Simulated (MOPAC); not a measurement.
Geometry relaxation of InSiH$_{4}$O$_{2}$

- system: InSiH$_{4}$O$_{2}$, multiplicity 2, SMILES [OH][In][O][SiH3]
- method: PM7-HH, unrestricted, dispersion built in (MOPAC 23.2.5)

The geometry comes from this level: GFN2-xTB.

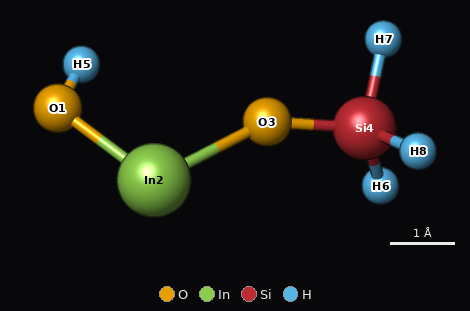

*The starting structure (ball-and-stick view, seen at a tilt; atoms are numbered from 1 in the order of the input). Sticks mark near contacts.*

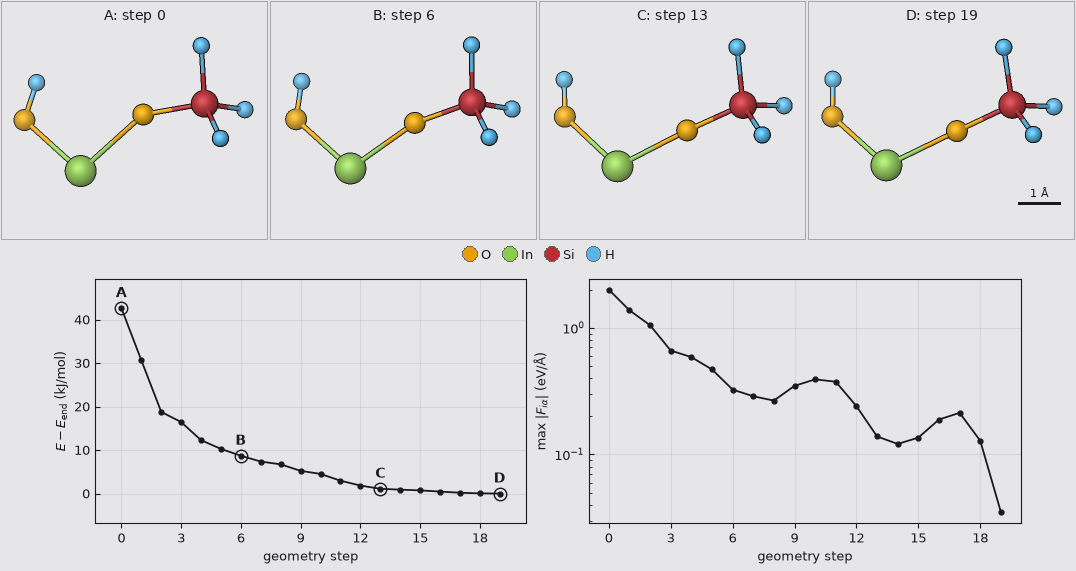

*Frames of the relaxation (ball-and-stick view, seen at a tilt) above the curves, on which the letters mark them (steps are counted from 0).*

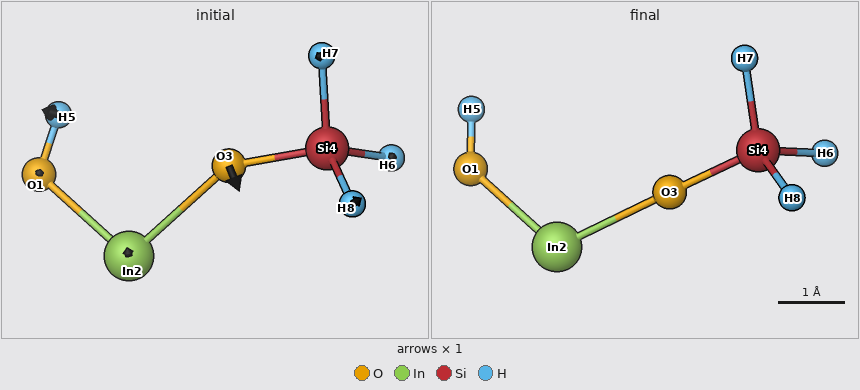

*Before (left) and after (right) the relaxation, at one scale (ball-and-stick view, seen at a tilt). The black arrows give the displacements, at true length.*

The atom that moves furthest after the best rigid fit is O3 (0.43 Å). By element the largest moves are O 0.43 Å, H 0.33 Å, In 0.15 Å, Si 0.04 Å. Among the contacts that change: In2–O3 2.164 → 2.013 Å, O1–In2 2.054 → 1.985 Å, O1–H5 0.957 → 0.918 Å, Si4–H7 1.481 → 1.461 Å. Among the angles that change: In2–O3–Si4 149.5° → 179.3°, In2–O1–H5 109.4° → 131.3°, O1–In2–O3 103.2° → 117.6°. The energy falls by 42.6 kJ/mol in 19 geometry steps. The largest force component goes from 2 to 0.035 eV/Å. (Atoms are counted from 1 in the order of the input.)

These pictures come from the run below.

**Input (calc.py)**
```python
from ase.calculators.mopac import MOPAC
from ase.optimize import BFGS
from ase.io import read

atoms = read("mol.xyz")
mopac = MOPAC(label="job", method="PM7-HH", task="1SCF GRADIENTS AUX(PRECISION=9) THREADS=1 UHF DOUBLET")
atoms.calc = mopac
opt = BFGS(atoms, trajectory="opt.traj")
done = opt.run(fmax=0.05, steps=80)
print("converged:", done)
epot = atoms.get_potential_energy()
print("E =", round(epot, 6), "eV")
print("forces (eV/A):")
for sym, f in zip(atoms.get_chemical_symbols(), atoms.get_forces()):
    print(f"{sym:2s} {f[0]:10.5f} {f[1]:10.5f} {f[2]:10.5f}")
print("dipole (e A):", atoms.get_dipole_moment().round(4))
print("final positions (A):")
for atom in atoms:
    print(f"{atom.symbol:2s} {atom.x:11.6f} {atom.y:11.6f} {atom.z:11.6f}")
```

**File mol.xyz**
```
8

O     -1.396450     2.779470    -0.958820
In    -1.965270     0.953700    -0.208580
O     -0.078400    -0.027500     0.191240
Si     0.745390    -1.363270     0.416430
H     -0.441090     2.832040    -0.978990
H      0.851180    -2.180340    -0.799700
H      2.068960    -0.825780     0.808710
H      0.215680    -2.168320     1.529710
```

Run as:
```bash
export ASE_MOPAC_COMMAND="mopac PREFIX.mop > /dev/null 2>&1"
python calc.py
```

**What the program printed**
```
Step          Energy          fmax
BFGS:    0        -4.215679        2.042738
BFGS:    1        -4.339872        1.461840
BFGS:    2        -4.462829        1.089250
BFGS:    3        -4.487146        0.675942
BFGS:    4        -4.530331        0.594749
BFGS:    5        -4.551064        0.492473
BFGS:    6        -4.567435        0.414082
BFGS:    7        -4.581219        0.343524
BFGS:    8        -4.587860        0.297507
BFGS:    9        -4.603399        0.359976
BFGS:   10        -4.610700        0.402042
BFGS:   11        -4.626828        0.384788
BFGS:   12        -4.638396        0.269539
BFGS:   13        -4.646105        0.153524
BFGS:   14        -4.648157        0.134495
BFGS:   15        -4.649932        0.168399
BFGS:   16        -4.652748        0.202226
BFGS:   17        -4.655504        0.228815
BFGS:   18        -4.657022        0.137433
BFGS:   19        -4.657478        0.037474
converged: True
E = -4.657478 eV
forces (eV/A):
O     0.02571   -0.01332    0.01718
In   -0.00062    0.03503   -0.01331
O    -0.01056    0.00013   -0.00382
Si   -0.00222    0.00332   -0.00966
H    -0.03055   -0.01967    0.00094
H     0.00407   -0.00934    0.00873
H     0.00780   -0.00438    0.01027
H     0.00638    0.00823   -0.01031
dipole (e A): [-0.0169 -0.1405  0.0675]
final positions (A):
O    -1.300170    2.783631   -0.919207
In   -1.842558    1.028195   -0.166614
O    -0.393684   -0.325093    0.182707
Si    0.726467   -1.392493    0.444585
H    -0.472817    3.125407   -1.123267
H     0.939116   -2.209144   -0.748125
H     1.987413   -0.735710    0.780487
H     0.356233   -2.274792    1.549434
```

**Trajectory as extended XYZ (Å, eV, eV/Å), 20 frames, from step=0 to step=19**
```
8
Properties=species:S:1:pos:R:3:forces:R:3 step=0 energy=-4.21568
O    -1.3964    2.7795   -0.9588    0.0666  -0.7858   0.3245
In   -1.9653    0.9537   -0.2086    1.9036  -0.1684   0.1276
O    -0.0784   -0.0275    0.1912   -2.0022  -0.0934  -0.3942
Si    0.7454   -1.3633    0.4164    0.3805   0.9675   0.2635
H    -0.4411    2.8320   -0.9790   -0.1716   0.3545  -0.1434
H     0.8512   -2.1803   -0.7997   -0.0579   0.0925   0.2029
H     2.0690   -0.8258    0.8087   -0.1709  -0.4295  -0.1114
H     0.2157   -2.1683    1.5297    0.0518   0.0627  -0.2695
8
Properties=species:S:1:pos:R:3:forces:R:3 step=1 energy=-4.33987
O    -1.3955    2.7682   -0.9542    0.1518  -0.5630   0.2347
In   -1.9381    0.9513   -0.2068    1.2671  -0.1404   0.1259
O    -0.1070   -0.0288    0.1856   -1.3756  -0.4250  -0.2533
Si    0.7508   -1.3494    0.4202    0.0397   0.6993   0.0890
H    -0.4435    2.8371   -0.9810   -0.1450   0.3867  -0.1579
H     0.8504   -2.1790   -0.7968   -0.0444   0.1864   0.2868
H     2.0665   -0.8319    0.8071    0.0245  -0.2632  -0.0477
H     0.2164   -2.1674    1.5259    0.0819   0.1192  -0.2775
8
Properties=species:S:1:pos:R:3:forces:R:3 step=2 energy=-4.46283
O    -1.3883    2.7391   -0.9420    0.2772  -0.0109   0.0132
In   -1.8718    0.9441   -0.2004   -0.7410   0.2685   0.0087
O    -0.1787   -0.0487    0.1723    0.2764  -1.0482   0.1065
Si    0.7543   -1.3132    0.4254   -0.1790  -0.2363  -0.0805
H    -0.4509    2.8563   -0.9889   -0.0239   0.4623  -0.1943
H     0.8481   -2.1701   -0.7828   -0.0086   0.3071   0.3311
H     2.0669   -0.8458    0.8045    0.2847   0.0600   0.0425
H     0.2204   -2.1617    1.5120    0.1142   0.1974  -0.2272
8
Properties=species:S:1:pos:R:3:forces:R:3 step=3 energy=-4.48715
O    -1.3851    2.7388   -0.9418    0.2116  -0.0201   0.0184
In   -1.8804    0.9475   -0.2004   -0.4128   0.1024   0.0627
O    -0.1758   -0.0607    0.1735   -0.1389  -0.6615   0.0082
Si    0.7529   -1.3160    0.4248    0.0261  -0.2304   0.0020
H    -0.4512    2.8618   -0.9912    0.0191   0.4416  -0.1869
H     0.8480   -2.1666   -0.7790    0.0068   0.2192   0.2315
H     2.0700   -0.8453    0.8049    0.1988   0.0225   0.0186
H     0.2217   -2.1594    1.5093    0.0892   0.1262  -0.1545
8
Properties=species:S:1:pos:R:3:forces:R:3 step=4 energy=-4.53033
O    -1.3723    2.7308   -0.9380    0.0915   0.0547  -0.0059
In   -1.8904    0.9540   -0.1968   -0.0651  -0.1282   0.1266
O    -0.1946   -0.1027    0.1719   -0.5867  -0.0062  -0.0971
Si    0.7545   -1.3197    0.4260    0.3223  -0.1467   0.1387
H    -0.4524    2.8887   -1.0025    0.0966   0.3674  -0.1618
H     0.8476   -2.1528   -0.7634    0.0785  -0.0536  -0.1039
H     2.0803   -0.8474    0.8052    0.0459   0.0151  -0.0167
H     0.2273   -2.1511    1.4976    0.0170  -0.1025   0.1200
8
Properties=species:S:1:pos:R:3:forces:R:3 step=5 energy=-4.55106
O    -1.3615    2.7246   -0.9348    0.0594   0.0918  -0.0156
In   -1.8946    0.9563   -0.1920    0.0222  -0.1407   0.1112
O    -0.2204   -0.1331    0.1687   -0.4691   0.1310  -0.0727
Si    0.7604   -1.3214    0.4292    0.1794   0.0041   0.1242
H    -0.4522    2.9141   -1.0133    0.0750   0.2847  -0.1317
H     0.8486   -2.1441   -0.7542    0.1344  -0.1999  -0.2821
H     2.0882   -0.8492    0.8051    0.0053   0.0596  -0.0184
H     0.2315   -2.1471    1.4912   -0.0065  -0.2305   0.2852
8
Properties=species:S:1:pos:R:3:forces:R:3 step=6 energy=-4.56743
O    -1.3516    2.7208   -0.9323    0.0478   0.0792  -0.0056
In   -1.8974    0.9564   -0.1866    0.0315  -0.0185   0.0483
O    -0.2472   -0.1571    0.1654   -0.2863   0.0840  -0.0058
Si    0.7659   -1.3210    0.4334    0.0349   0.0316   0.0378
H    -0.4514    2.9392   -1.0241    0.0130   0.1911  -0.0957
H     0.8519   -2.1407   -0.7517    0.1649  -0.2194  -0.2892
H     2.0949   -0.8495    0.8047   -0.0232   0.1076  -0.0150
H     0.2349   -2.1480    1.4912    0.0174  -0.2557   0.3252
8
Properties=species:S:1:pos:R:3:forces:R:3 step=7 energy=-4.58122
O    -1.3366    2.7171   -0.9289    0.0507   0.0556   0.0104
In   -1.9020    0.9580   -0.1789    0.0447   0.1765  -0.0475
O    -0.2874   -0.1907    0.1617    0.0941  -0.0512   0.0965
Si    0.7725   -1.3203    0.4387   -0.2879  -0.0269  -0.0794
H    -0.4507    2.9773   -1.0409   -0.0977   0.0485  -0.0387
H     0.8602   -2.1402   -0.7536    0.1867  -0.1637  -0.1846
H     2.1037   -0.8469    0.8040   -0.0891   0.1616  -0.0179
H     0.2404   -2.1544    1.4979    0.0984  -0.2003   0.2611
8
Properties=species:S:1:pos:R:3:forces:R:3 step=8 energy=-4.58786
O    -1.3332    2.7185   -0.9285    0.0158   0.0306   0.0211
In   -1.9032    0.9603   -0.1778    0.0698   0.2052  -0.0622
O    -0.2941   -0.1956    0.1624    0.1143  -0.0708   0.1000
Si    0.7703   -1.3217    0.4390   -0.2661  -0.1055  -0.0809
H    -0.4515    2.9855   -1.0449   -0.0831   0.0355  -0.0330
H     0.8652   -2.1438   -0.7584    0.1671  -0.0989  -0.0841
H     2.1037   -0.8434    0.8036   -0.1506   0.1414  -0.0324
H     0.2428   -2.1599    1.5047    0.1328  -0.1376   0.1714
8
Properties=species:S:1:pos:R:3:forces:R:3 step=9 energy=-4.60340
O    -1.3244    2.7240   -0.9271   -0.0433   0.0227   0.0233
In   -1.9049    0.9723   -0.1765    0.1668   0.1520  -0.0502
O    -0.3101   -0.2091    0.1670    0.0655  -0.0953   0.0743
Si    0.7588   -1.3319    0.4380   -0.0822  -0.2387  -0.0325
H    -0.4549    3.0096   -1.0569   -0.0426   0.0171  -0.0239
H     0.8842   -2.1566   -0.7739    0.0819   0.0676   0.1864
H     2.0976   -0.8295    0.8009   -0.3479   0.0442  -0.0814
H     0.2538   -2.1789    1.5285    0.2018   0.0303  -0.0960
8
Properties=species:S:1:pos:R:3:forces:R:3 step=10 energy=-4.61070
O    -1.3198    2.7268   -0.9258   -0.0390   0.0629   0.0050
In   -1.9025    0.9805   -0.1762    0.1873   0.0664  -0.0192
O    -0.3194   -0.2192    0.1702    0.0318  -0.0958   0.0531
Si    0.7521   -1.3400    0.4374    0.0015  -0.2158  -0.0004
H    -0.4575    3.0237   -1.0641   -0.0302   0.0145  -0.0222
H     0.8952   -2.1618   -0.7786    0.0391   0.0965   0.2473
H     2.0893   -0.8219    0.7982   -0.3915   0.0076  -0.0910
H     0.2628   -2.1881    1.5389    0.2011   0.0637  -0.1726
8
Properties=species:S:1:pos:R:3:forces:R:3 step=11 energy=-4.62683
O    -1.3077    2.7343   -0.9222   -0.0039   0.1716  -0.0447
In   -1.8912    1.0007   -0.1749    0.1806  -0.1438   0.0594
O    -0.3452   -0.2502    0.1784   -0.0354  -0.0707  -0.0004
Si    0.7364   -1.3616    0.4364    0.1364  -0.0904   0.0611
H    -0.4651    3.0608   -1.0831   -0.0084   0.0125  -0.0200
H     0.9223   -2.1713   -0.7830   -0.0493   0.0871   0.2791
H     2.0613   -0.8044    0.7897   -0.3749  -0.0329  -0.0804
H     0.2892   -2.2084    1.5587    0.1549   0.0665  -0.2542
8
Properties=species:S:1:pos:R:3:forces:R:3 step=12 energy=-4.63840
O    -1.2978    2.7415   -0.9198    0.0010   0.2011  -0.0597
In   -1.8778    1.0134   -0.1727    0.1283  -0.2198   0.0887
O    -0.3666   -0.2780    0.1842   -0.0570  -0.0382  -0.0334
Si    0.7265   -1.3773    0.4367    0.1490   0.0201   0.0763
H    -0.4715    3.0898   -1.0981    0.0192   0.0167  -0.0216
H     0.9410   -2.1755   -0.7793   -0.0899   0.0187   0.2034
H     2.0344   -0.7926    0.7819   -0.2405  -0.0023  -0.0392
H     0.3119   -2.2214    1.5672    0.0898   0.0038  -0.2143
8
Properties=species:S:1:pos:R:3:forces:R:3 step=13 energy=-4.64611
O    -1.2900    2.7493   -0.9185   -0.0337   0.1387  -0.0338
In   -1.8641    1.0191   -0.1693    0.0481  -0.1340   0.0574
O    -0.3847   -0.3025    0.1875   -0.0283  -0.0185  -0.0422
Si    0.7215   -1.3871    0.4382    0.0717   0.0755   0.0482
H    -0.4764    3.1125   -1.1099    0.0488   0.0166  -0.0226
H     0.9524   -2.1769   -0.7708   -0.0919  -0.0711   0.0742
H     2.0105   -0.7845    0.7755   -0.0389   0.0816   0.0186
H     0.3307   -2.2298    1.5674    0.0241  -0.0888  -0.0998
8
Properties=species:S:1:pos:R:3:forces:R:3 step=14 energy=-4.64816
O    -1.2879    2.7535   -0.9185   -0.0484   0.0798  -0.0092
In   -1.8587    1.0190   -0.1673    0.0107  -0.0244   0.0156
O    -0.3917   -0.3119    0.1878    0.0034  -0.0168  -0.0345
Si    0.7210   -1.3888    0.4394    0.0290   0.0502   0.0211
H    -0.4771    3.1208   -1.1144    0.0412   0.0004  -0.0154
H     0.9544   -2.1783   -0.7663   -0.0825  -0.0944   0.0300
H     2.0027   -0.7804    0.7738    0.0419   0.1209   0.0413
H     0.3373   -2.2339    1.5654    0.0047  -0.1157  -0.0490
8
Properties=species:S:1:pos:R:3:forces:R:3 step=15 energy=-4.64993
O    -1.2878    2.7586   -0.9187   -0.0557   0.0225   0.0143
In   -1.8547    1.0187   -0.1657   -0.0118   0.0779  -0.0240
O    -0.3956   -0.3180    0.1875    0.0208  -0.0150  -0.0261
Si    0.7211   -1.3895    0.4407    0.0111   0.0086   0.0005
H    -0.4767    3.1258   -1.1176    0.0256  -0.0177  -0.0068
H     0.9541   -2.1814   -0.7626   -0.0712  -0.0950   0.0117
H     1.9974   -0.7748    0.7734    0.0851   0.1357   0.0520
H     0.3422   -2.2393    1.5631   -0.0039  -0.1170  -0.0216
8
Properties=species:S:1:pos:R:3:forces:R:3 step=16 energy=-4.65275
O    -1.2902    2.7679   -0.9193   -0.0462  -0.0456   0.0401
In   -1.8492    1.0192   -0.1642   -0.0273   0.1885  -0.0680
O    -0.3984   -0.3244    0.1864    0.0285  -0.0117  -0.0142
Si    0.7221   -1.3904    0.4425    0.0007  -0.0425  -0.0204
H    -0.4752    3.1305   -1.1215   -0.0083  -0.0435   0.0067
H     0.9512   -2.1892   -0.7570   -0.0491  -0.0772   0.0007
H     1.9909   -0.7629    0.7743    0.1103   0.1250   0.0547
H     0.3489   -2.2506    1.5588   -0.0085  -0.0930   0.0005
8
Properties=species:S:1:pos:R:3:forces:R:3 step=17 energy=-4.65550
O    -1.2952    2.7783   -0.9198   -0.0132  -0.0774   0.0484
In   -1.8443    1.0218   -0.1640   -0.0235   0.2132  -0.0798
O    -0.3977   -0.3276    0.1847    0.0156  -0.0073  -0.0049
Si    0.7240   -1.3917    0.4442    0.0005  -0.0590  -0.0273
H    -0.4732    3.1312   -1.1240   -0.0432  -0.0560   0.0154
H     0.9457   -2.1998   -0.7514   -0.0211  -0.0441   0.0006
H     1.9861   -0.7477    0.7767    0.0905   0.0759   0.0420
H     0.3547   -2.2645    1.5537   -0.0056  -0.0452   0.0056
8
Properties=species:S:1:pos:R:3:forces:R:3 step=18 energy=-4.65702
O    -1.2994    2.7838   -0.9197    0.0198  -0.0520   0.0338
In   -1.8423    1.0256   -0.1654   -0.0076   0.1282  -0.0489
O    -0.3950   -0.3266    0.1833   -0.0036  -0.0032  -0.0023
Si    0.7258   -1.3925    0.4448    0.0004  -0.0285  -0.0195
H    -0.4723    3.1281   -1.1241   -0.0510  -0.0428   0.0116
H     0.9408   -2.2073   -0.7484   -0.0014  -0.0172   0.0062
H     1.9856   -0.7376    0.7792    0.0417   0.0199   0.0222
H     0.3567   -2.2733    1.5503    0.0017  -0.0045  -0.0031
8
Properties=species:S:1:pos:R:3:forces:R:3 step=19 energy=-4.65748
O    -1.3002    2.7836   -0.9192    0.0257  -0.0133   0.0172
In   -1.8426    1.0282   -0.1666   -0.0006   0.0350  -0.0133
O    -0.3937   -0.3251    0.1827   -0.0106   0.0001  -0.0038
Si    0.7265   -1.3925    0.4446   -0.0022   0.0033  -0.0097
H    -0.4728    3.1254   -1.1233   -0.0306  -0.0197   0.0009
H     0.9391   -2.2091   -0.7481    0.0041  -0.0093   0.0087
H     1.9874   -0.7357    0.7805    0.0078  -0.0044   0.0103
H     0.3562   -2.2748    1.5494    0.0064   0.0082  -0.0103
```

**Summary**

```csv
quantity,value
outcome,converged
total energy,−29.473239 hartree
dispersion energy,−0.000209 hartree
heat of formation,−107.40 kcal/mol
basis functions,25
largest force,0.037 eV/Å
⟨S²⟩,0.760
dipole moment,0.75 D
hardware,"1 thread of Intel Xeon (Granite Rapids), 96 GiB of memory available, shared host"
wall time,1.3 s
peak memory,0.11 GiB
```

MOPAC's energies along a path are heats of formation.
